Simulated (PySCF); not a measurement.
# C₄H₅N: NMR shifts, electronic excitations and K edges in gas and solvents

Aim: compute the NMR shifts, electronic excitations and K edges of C₄H₅N (`C#CCN=C`), and see what a dielectric continuum does where one was used.

The runs use PySCF 2.14.0, with density-fitted response routines of our own; the level of theory stands in each step. All values are computed, except where a source is named. Atoms are numbered from 0 throughout.

### 1 Starting geometry

10 atoms, charge 0, multiplicity 1; geometry from: GFN2-xTB. The atoms were then displaced at random by about 0.01 Å, so the start is not that level's minimum.

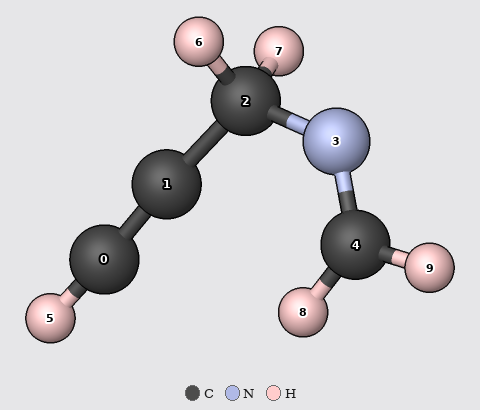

The starting geometry (carbon dark grey, nitrogen light blue, hydrogen pink), atoms numbered; sticks join atoms by distance.

### 2 Geometry optimisation at PBE0-D3(BJ)/def2-SVP

The job: settings as JSON, then the geometry in Å.

```
{"job": {"xc": "PBE0", "basis": "def2-SVP", "d3": "d3bj", "grid": 1, "shake": 0.01, "kind": "geom"}, "charge": 0, "multiplicity": 1}
C      1.984190    -0.797090     0.101330
C      1.136700     0.094420     0.059810
C      0.055240     1.082840     0.006890
N     -1.241920     0.597780    -0.079690
C     -1.551980    -0.630990    -0.110090
H      2.715430    -1.494280     0.129310
H      0.234130     1.745810    -0.845770
H      0.131180     1.716990     0.910510
H     -0.818850    -1.430380    -0.037390
H     -2.593680    -0.906030    -0.155990
```

Launch:

```console
OMP_NUM_THREADS=1 python probes_run.py task.json out
```

This one command runs all jobs of the session in turn.

Standard output:

```text
step   0  E = -209.66516745  max force = 0.071208
step   1  E = -209.67131453  max force = 0.012856
step   2  E = -209.67195256  max force = 0.005861
step   3  E = -209.67236685  max force = 0.007472
step   4  E = -209.67262519  max force = 0.004781
step   5  E = -209.67271977  max force = 0.000872
step   6  E = -209.67272475  max force = 0.000403
optimisation converged
```

Run time: 12 s. Hardware: 1 thread of Intel Xeon 6975P-C, shared host; peak memory 0.39 GiB.

Step by step:

```
step  energy from step 0 (eV)  largest force component (eV/Å)
   0                   0.0000                          3.6617
   1                  -0.1673                          0.6611
   2                  -0.1846                          0.3014
   3                  -0.1959                          0.3842
   4                  -0.2029                          0.2458
   5                  -0.2055                          0.0448
   6                  -0.2056                          0.0207
```

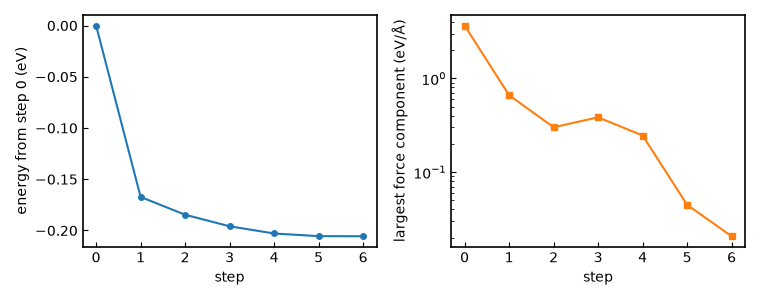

Energy and largest force along the relaxation.

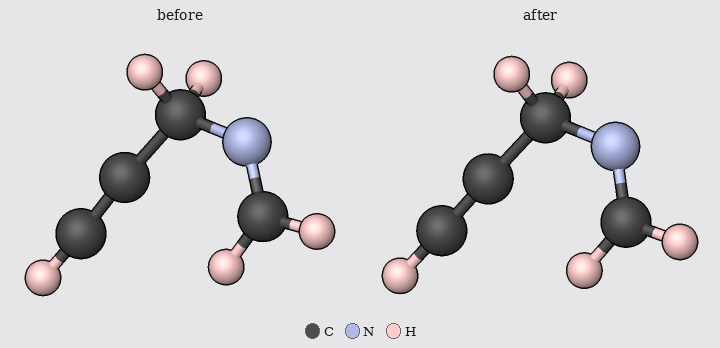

Before and after, at one scale.

Distances of close pairs at the start and the end, largest changes first:

```
 bond  before (Å)  after (Å)  change (Å)
C0–H5       1.011      1.075      +0.064
C2–N3       1.388      1.447      +0.060
C4–H9       1.078      1.099      +0.021
C4–H8       1.087      1.106      +0.019
C0–C1       1.231      1.211      -0.019
C2–H6       1.095      1.104      +0.009
N3–C4       1.268      1.262      -0.006
C1–C2       1.466      1.463      -0.003
```

The final coordinates are the input of the step that follows.

```
                         at the end point                 value
  point group (found at 0.08 Å tolerance)                    Cs
rotational constants (GHz, main isotopes)  12.432, 3.710, 2.908
                        dipole moment (D)                  1.19
```

### 3 Shielding tensors: PBE0/pcSseg-1 in benzene

The job: settings as JSON, then the geometry in Å.

```
{"job": {"kind": "nmr", "xc": "PBE0", "basis": "pcSseg-1", "solvent": "benzene", "pop": true}, "charge": 0, "multiplicity": 1}
C      2.018709    -0.703380     0.086327
C      1.125804     0.114677     0.052718
C      0.024279     1.077427     0.013552
N     -1.328160     0.566534    -0.055106
C     -1.539181    -0.677382    -0.087156
H      2.824339    -1.414307     0.117880
H      0.162243     1.754870    -0.847545
H      0.082411     1.733839     0.899551
H     -0.739842    -1.441994    -0.063054
H     -2.578807    -1.031148    -0.137480
```

With the program's defaults for keys left out, this is: GIAO PBE0/pcSseg-1 NMR shielding, non-relativistic, IEF-PCM benzene.

Standard output:

```text
coarse grid: 8512 points
cycle   1  E = -209.7421140319  dE =  5.514e-01  |g| = 3.339e-01  |ddm| = 2.973e+00
cycle   2  E = -209.7437814127  dE = -1.667e-03  |g| = 3.372e-01  |ddm| = 7.521e-01
cycle   3  E = -209.7683071587  dE = -2.453e-02  |g| = 1.039e-01  |ddm| = 3.163e-01
cycle   4  E = -209.7704159031  dE = -2.109e-03  |g| = 2.927e-02  |ddm| = 7.653e-02
cycle   5  E = -209.7706087614  dE = -1.929e-04  |g| = 5.461e-03  |ddm| = 2.657e-02
cycle   6  E = -209.7706129473  dE = -4.186e-06  |g| = 3.256e-03  |ddm| = 5.712e-03
cycle   7  E = -209.7706152993  dE = -2.352e-06  |g| = 1.037e-03  |ddm| = 2.505e-03
final grid: 82688 points
cycle   8  E = -209.8005403001  dE = -2.057e-05  |g| = 4.708e-03  |ddm| = 2.828e-02
cycle   9  E = -209.8005406217  dE = -3.216e-07  |g| = 4.717e-03  |ddm| = 8.947e-03
cycle  10  E = -209.8005456948  dE = -5.073e-06  |g| = 1.298e-03  |ddm| = 4.240e-03
cycle  11  E = -209.8005460947  dE = -3.999e-07  |g| = 1.715e-04  |ddm| = 8.898e-04
cycle  12  E = -209.8005460994  dE = -4.719e-09  |g| = 1.050e-04  |ddm| = 1.725e-04
cycle  13  E = -209.8005461018  dE = -2.405e-09  |g| = 2.282e-05  |ddm| = 7.796e-05
cycle  14  E = -209.8005461019  dE = -1.162e-10  |g| = 6.370e-06  |ddm| = 1.985e-05
converged SCF energy = -209.8005461019

GIAO shielding tensors (ppm)
atom      isotropic    diamagn.    paramagn.     s11        s22        s33       span
  0 C       97.863     257.313    -159.450     17.588     39.769    236.232    218.644
  1 C      104.524     267.893    -163.368      2.026     17.288    294.259    292.233
  2 C      134.837     243.432    -108.595    112.495    124.492    167.523     55.028
  3 N     -117.078     326.733    -443.811   -486.133   -146.536    281.436    767.569
  4 C       24.100     254.780    -230.680    -84.218     25.197    131.322    215.541
  5 H       28.561      32.618      -4.057     23.769     24.206     37.709     13.939
  6 H       26.505      26.466       0.038     21.960     26.310     31.245      9.285
  7 H       26.493      26.483       0.010     21.928     26.311     31.239      9.311
  8 H       23.236      31.004      -7.768     21.279     22.709     25.720      4.440
  9 H       23.660      28.007      -4.347     22.686     23.365     24.929      2.243
```

Wall time 4.8 s (1 thread of Intel Xeon 6975P-C, shared host); peak memory 0.54 GiB.

The references, computed at this level on geometries of the same kind, shield at (ppm): ¹H TMS 31.25, ¹³C TMS 184.9, ¹⁵N NH3 267.0. Their shielding less the atom's gives the shift. The references are single molecules in the same continuum, so shifts against H2O, NH3, PH3, H3PO4 or CFCl3 are not on the usual liquid scales and can be off by tens of ppm. Atoms listed in one row are averaged.

```
 atoms                                    environment  σ (ppm)  δ (ppm)
    C4                                     C=N carbon     24.1    160.8
    C0                         terminal alkyne carbon     97.9     87.0
    C1                                  alkyne carbon    104.5     80.4
    C2                propargylic sp3 CH2 bonded to N    134.8     50.0
    H8                       hydrogen on a C=N carbon    23.24     8.02
    H9                       hydrogen on a C=N carbon    23.66     7.60
H6, H7  hydrogen on a propargylic sp3 CH2 bonded to N    26.50     4.76
    H5           hydrogen on a terminal alkyne carbon    28.56     2.69
    N3                                 imine nitrogen   -117.1    384.1
```

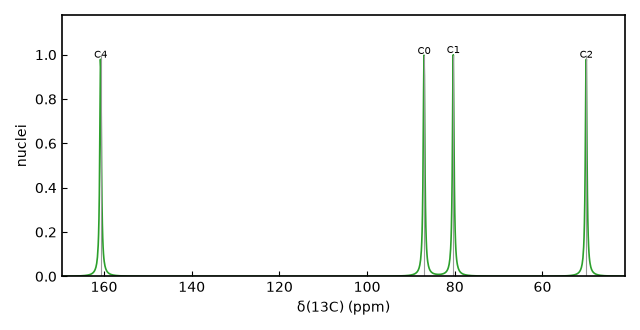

¹³C lines at the computed shifts, without couplings. Lines are broadened to a width of 0.44 ppm (Lorentzian).

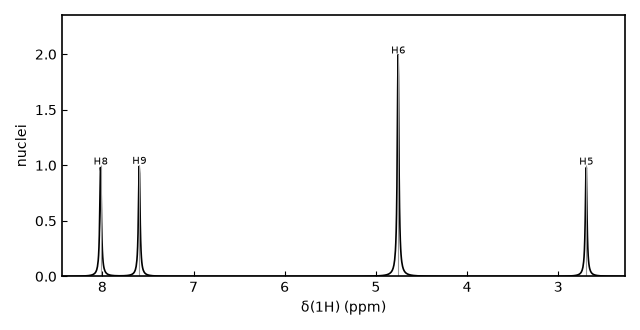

¹H lines at the computed shifts, without couplings. Lines are broadened to a width of 0.02 ppm (Lorentzian).

The run also stored atomic charges by several schemes (e):

```
atoms  Mulliken    IAO  Hirshfeld  ESP fit
   C0     -0.37  -0.24      -0.12    -0.44
   C1      0.01  -0.06      -0.05    -0.13
   C2      0.12  -0.18      -0.01     0.46
   N3     -0.44  -0.27      -0.16    -0.64
   C4      0.00  -0.12       0.00     0.28
```

ESP fit charges:

```
atom  value (e)
  C0      -0.44
  C1      -0.13
  C2       0.46
  N3      -0.64
  C4       0.28
  H5       0.33
  H6       0.03
  H7       0.03
  H8       0.04
  H9       0.04
```

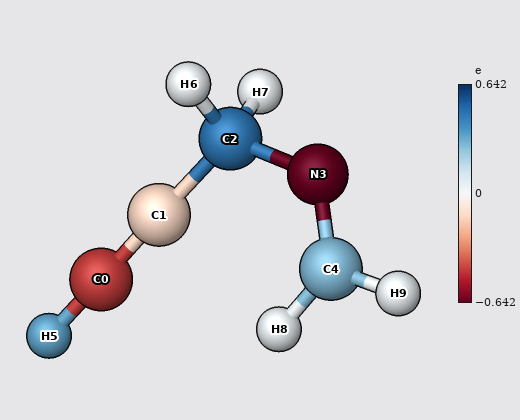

ESP fit charges, as colours on the atoms.

Mayer bond orders: C0–C1 2.58, C1–C2 1.03, C2–N3 1.00, N3–C4 1.96.

### 4 Nuclear shieldings: PBE0/pcSseg-1 in chloroform

Settings changed since step 3:

```diff
@@ -1,2 +1,2 @@
-{"job": {"kind": "nmr", "xc": "PBE0", "basis": "pcSseg-1", "solvent": "benzene", "pop": true}, "charge": 0, "multiplicity": 1}
+{"job": {"kind": "nmr", "xc": "PBE0", "basis": "pcSseg-1", "solvent": "chloroform", "pop": false}, "charge": 0, "multiplicity": 1}
 C      2.018709    -0.703380     0.086327
```

Level: GIAO PBE0/pcSseg-1 NMR shielding, non-relativistic, IEF-PCM chloroform.

Standard output:

```text
coarse grid: 8512 points
cycle   1  E = -209.7450361112  dE =  5.486e-01  |g| = 3.302e-01  |ddm| = 2.972e+00
cycle   2  E = -209.7474947641  dE = -2.459e-03  |g| = 3.278e-01  |ddm| = 7.140e-01
cycle   3  E = -209.7707156414  dE = -2.322e-02  |g| = 9.875e-02  |ddm| = 3.035e-01
cycle   4  E = -209.7726141790  dE = -1.899e-03  |g| = 2.879e-02  |ddm| = 7.215e-02
cycle   5  E = -209.7727998111  dE = -1.856e-04  |g| = 5.901e-03  |ddm| = 2.502e-02
cycle   6  E = -209.7728045830  dE = -4.772e-06  |g| = 3.587e-03  |ddm| = 5.988e-03
cycle   7  E = -209.7728075455  dE = -2.963e-06  |g| = 9.390e-04  |ddm| = 2.655e-03
final grid: 82688 points
cycle   8  E = -209.8027199816  dE = -2.074e-05  |g| = 4.592e-03  |ddm| = 2.858e-02
cycle   9  E = -209.8027208358  dE = -8.543e-07  |g| = 4.351e-03  |ddm| = 8.615e-03
cycle  10  E = -209.8027252966  dE = -4.461e-06  |g| = 9.828e-04  |ddm| = 3.951e-03
cycle  11  E = -209.8027255133  dE = -2.167e-07  |g| = 1.758e-04  |ddm| = 6.822e-04
cycle  12  E = -209.8027255192  dE = -5.816e-09  |g| = 7.484e-05  |ddm| = 1.472e-04
cycle  13  E = -209.8027255203  dE = -1.175e-09  |g| = 2.648e-05  |ddm| = 6.343e-05
cycle  14  E = -209.8027255205  dE = -1.615e-10  |g| = 6.257e-06  |ddm| = 2.013e-05
converged SCF energy = -209.8027255205

GIAO shielding tensors (ppm)
atom      isotropic    diamagn.    paramagn.     s11        s22        s33       span
  0 C       97.445     257.025    -159.580     16.762     39.205    236.368    219.605
  1 C      104.304     267.872    -163.568      1.644     17.033    294.236    292.592
  2 C      134.956     243.703    -108.747    112.577    124.515    167.776     55.199
  3 N     -113.246     327.232    -440.478   -475.190   -145.750    281.200    756.390
  4 C       23.109     254.748    -231.638    -84.811     22.511    131.628    216.440
  5 H       28.426      32.541      -4.115     23.601     24.027     37.650     14.050
  6 H       26.469      26.410       0.059     21.894     26.289     31.223      9.329
  7 H       26.457      26.427       0.030     21.864     26.291     31.217      9.354
  8 H       23.195      30.922      -7.727     21.196     22.648     25.740      4.545
  9 H       23.619      27.945      -4.326     22.625     23.280     24.952      2.327
```

It took 4 s on 1 thread of Intel Xeon 6975P-C, shared host; peak memory 0.54 GiB.

This run: δ C4 162.1, C0 87.7, C1 80.9, C2 50.2, H8 8.05, H9 7.63 ppm.

### 5 TDDFT and polarisability: PBE0/def2-SVPD

Settings changed since step 4:

```diff
@@ -1,2 +1,2 @@
-{"job": {"kind": "nmr", "xc": "PBE0", "basis": "pcSseg-1", "solvent": "chloroform", "pop": false}, "charge": 0, "multiplicity": 1}
+{"job": {"kind": "uv", "xc": "PBE0", "basis": "def2-SVPD", "dynamic": true, "nstates": 6, "ntriplets": 0}, "charge": 0, "multiplicity": 1}
 C      2.018709    -0.703380     0.086327
```

With the program's defaults for keys left out, this is: TDDFT PBE0/def2-SVPD, vertical, gas phase, core orbitals frozen in the response.

Standard output:

```text
coarse grid: 8512 points
cycle   1  E = -209.6205813512  dE =  5.129e-01  |g| = 3.216e-01  |ddm| = 6.400e+00
cycle   2  E = -209.6188337322  dE =  1.748e-03  |g| = 3.469e-01  |ddm| = 1.936e+00
cycle   3  E = -209.6459958117  dE = -2.716e-02  |g| = 1.108e-01  |ddm| = 8.101e-01
cycle   4  E = -209.6485046967  dE = -2.509e-03  |g| = 2.886e-02  |ddm| = 2.017e-01
cycle   5  E = -209.6487035897  dE = -1.989e-04  |g| = 5.067e-03  |ddm| = 6.487e-02
cycle   6  E = -209.6487080954  dE = -4.506e-06  |g| = 2.991e-03  |ddm| = 1.440e-02
final grid: 82688 points
cycle   7  E = -209.6781458179  dE = -1.442e-05  |g| = 6.628e-03  |ddm| = 9.118e-02
cycle   8  E = -209.6781171882  dE =  2.863e-05  |g| = 1.256e-02  |ddm| = 2.385e-02
cycle   9  E = -209.6781562142  dE = -3.903e-05  |g| = 1.898e-03  |ddm| = 1.625e-02
cycle  10  E = -209.6781571838  dE = -9.696e-07  |g| = 1.919e-04  |ddm| = 2.763e-03
cycle  11  E = -209.6781571885  dE = -4.694e-09  |g| = 1.378e-04  |ddm| = 5.172e-04
cycle  12  E = -209.6781571924  dE = -3.967e-09  |g| = 2.455e-05  |ddm| = 2.827e-04
cycle  13  E = -209.6781571926  dE = -1.511e-10  |g| = 8.145e-06  |ddm| = 5.536e-05
converged SCF energy = -209.6781571926

Static polarisability (au): isotropic 53.965, principal 37.504 57.089 67.302

Singlet excitations
state   eV       nm        f      main configurations
  1   5.0984    243.2   0.00168   H->L 0.99
  2   6.4282    192.9   0.00063   H-1->L+1 0.73, H-2->L 0.10
  3   6.4416    192.5   0.02378   H-1->L 0.85
  4   6.5861    188.3   0.00000   H-2->L 0.78, H-1->L+1 0.14
  5   6.8726    180.4   0.05788   H->L+1 0.66, H-1->L+3 0.16, H-1->L 0.10
  6   7.0245    176.5   0.01041   H-2->L+1 0.38, H-1->L+3 0.29, H->L+1 0.27
```

It took 7.1 s on 1 thread of Intel Xeon 6975P-C, shared host; peak memory 0.6 GiB.

Frontier orbitals and where they lie:

```
orbital     eV                      atoms
 HOMO−3  -9.17   N3 39 %, C4 29 %, C2 9 %
 HOMO−2  -8.31   C1 40 %, C0 39 %, C2 6 %
 HOMO−1  -7.98   C0 38 %, C1 35 %, C2 9 %
   HOMO  -7.60   N3 59 %, C4 14 %, C2 7 %
   LUMO  -0.45   C4 39 %, N3 36 %, H8 8 %
 LUMO+1   0.56  C0 31 %, C1 27 %, C2 13 %
 LUMO+2   0.91  C0 27 %, C1 16 %, C4 14 %
```

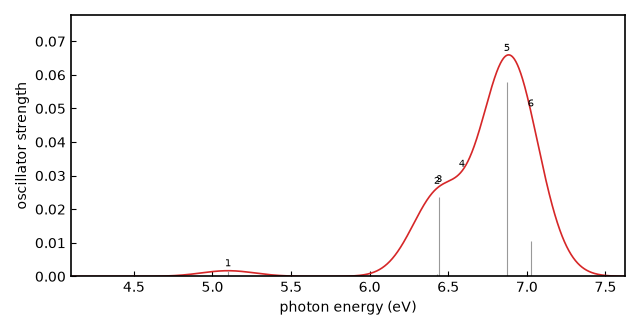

Absorption spectrum from the 6 singlet states computed; above the last one it falls off for lack of states. Lines are broadened to a width of 0.40 eV (Gaussian).

Further results of this job:

```
           property  computed
  dipole moment (D)      1.22
polarisability (Å³)      8.00
 HOMO–LUMO gap (eV)      7.15
      −ε(HOMO) (eV)      7.60
C6 with itself (au)      1162
```

(Continued in part 2 of 2.)
